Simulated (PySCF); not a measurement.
## Electronic structure of C$_{6}$H$_{15}$NOSi (SMILES CC(=O)N[SiH2]C(C)(C)C) in real space

```xyz
24

C     3.6357    0.2716    0.4074
C     2.5893    1.1608    1.0344
O     2.8622    2.1629    1.6685
N     1.2825    0.7976    0.8584
Si    0.0266    1.8299    1.5742
C    -1.6433    1.0346    1.1354
C    -1.7160   -0.3816    1.7129
C    -1.8213    0.9957   -0.3849
C    -2.7397    1.9030    1.7613
H     3.5214    0.2584   -0.6877
H     4.6304    0.6534    0.6632
H     3.5352   -0.7639    0.7674
H     1.0793   -0.0406    0.3269
H     0.1864    1.8818    3.0563
H     0.0980    3.2033    0.9964
H    -0.9612   -1.0522    1.2708
H    -1.5645   -0.3874    2.8043
H    -2.7054   -0.8302    1.5135
H    -1.0516    0.3814   -0.8801
H    -2.8025    0.5626   -0.6486
H    -1.7745    2.0034   -0.8279
H    -3.7375    1.4870    1.5358
H    -2.7180    2.9341    1.3725
H    -2.6453    1.9552    2.8581
```

Geometry: PBE0-D3(BJ)/def2-SVP.

Computed with PBE0/pcSseg-1, SCF density, gas phase, non-relativistic in PySCF 2.14.0.

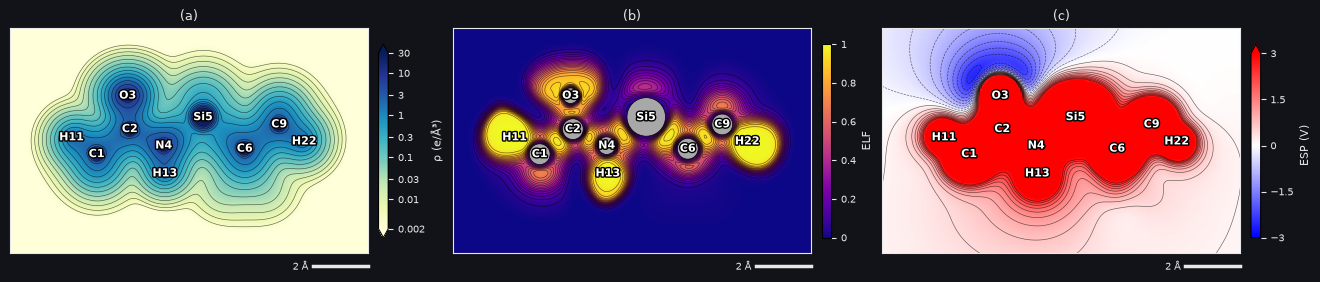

Figure 1. (a) electron density; (b) electron localisation function; (c) molecular electrostatic potential on the plane of atoms N4, Si5 and C6. Grey discs cover the atomic cores in the ELF map.

> Describe what can be read from this map.

The plane passes through C, O, N, Si and H nuclei. C–O (1.22 Å): ρ is about 3.2 e/Å³ halfway; the ELF peaks at about 0.85 between the atoms (a multiple bond). C–N (1.37 Å): ρ is about 2.3 e/Å³ halfway; the ELF peaks at about 0.90 between the atoms; localised, covalent bonding. C–C (1.51 Å): ρ at the midpoint is about 1.7 e/Å³; the ELF peaks at about 0.95 between the atoms (a shared electron pair). Si–N (1.78 Å): the density is about 0.98 e/Å³ at the midpoint; the ELF peaks at about 0.95 between the atoms: a polar covalent bond. C–Si (1.90 Å): ρ at the midpoint is about 0.95 e/Å³; the ELF peaks at about 0.95 between the atoms (a covalent bond). The ELF also peaks beside O3, away from the bonds: lone-pair regions. In this plane, outside the dense part of the molecule, the potential is most negative (−2.5 V) near O3.

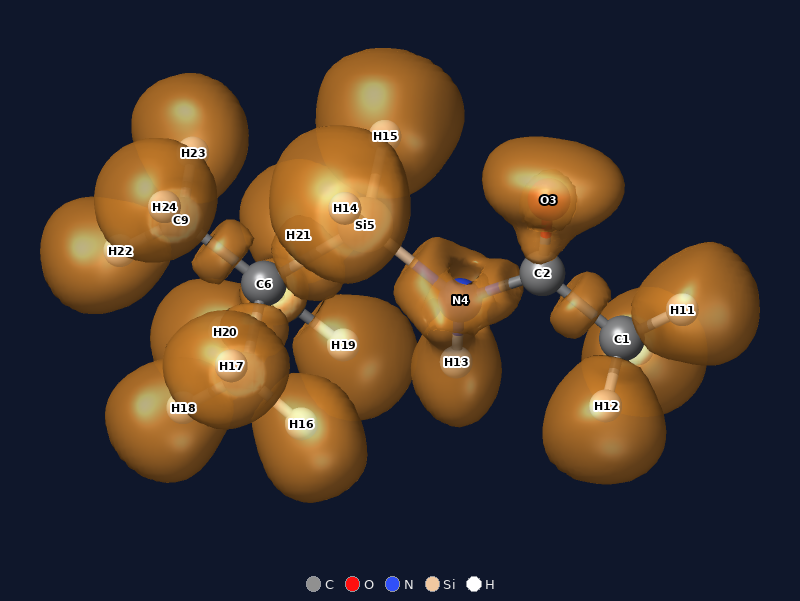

Figure 2. Isosurface of the ELF at 0.75 (orange), seen at a tilt. Core shells and regions of very low density are left out.

> Where are the electrons localised?

The surface consists of four regions between bonded C–C atoms (shared pairs), one region between bonded C–Si atoms (shared pairs), 14 regions around hydrogen nuclei, one region on O in which the atom's valence shell and bonds are merged and one joined region spread over several atoms (H, N), in which their bonds and any lone pairs are merged.

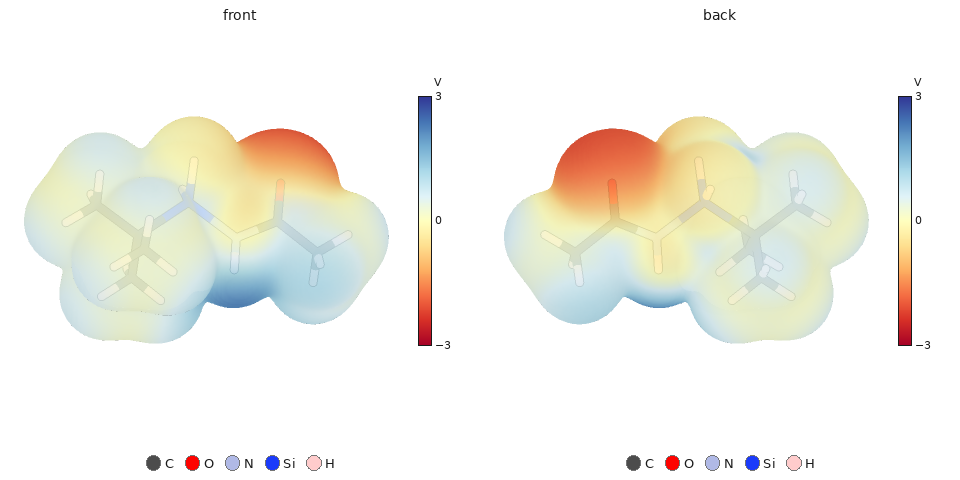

Figure 3. The electrostatic potential painted on the density surface at 0.002 e/bohr³, seen from the front and from behind; red is negative and blue positive.

> Describe the electrostatic potential map.

The most negative region (about −2.0 V) lies over O3, the most positive (about +2.2 V) over H13. O3 is a likely acceptor of a hydrogen bond.

> What dipole moment does the calculation give?

Its dipole moment is 3.95 D.

Cost: the PBE0/pcSseg-1 NMR shielding run behind this (24 atoms in its input) took 2 min (wall time) on one thread of Arm Neoverse N1, with a peak memory of 1.2 GiB. The host was shared with other jobs.
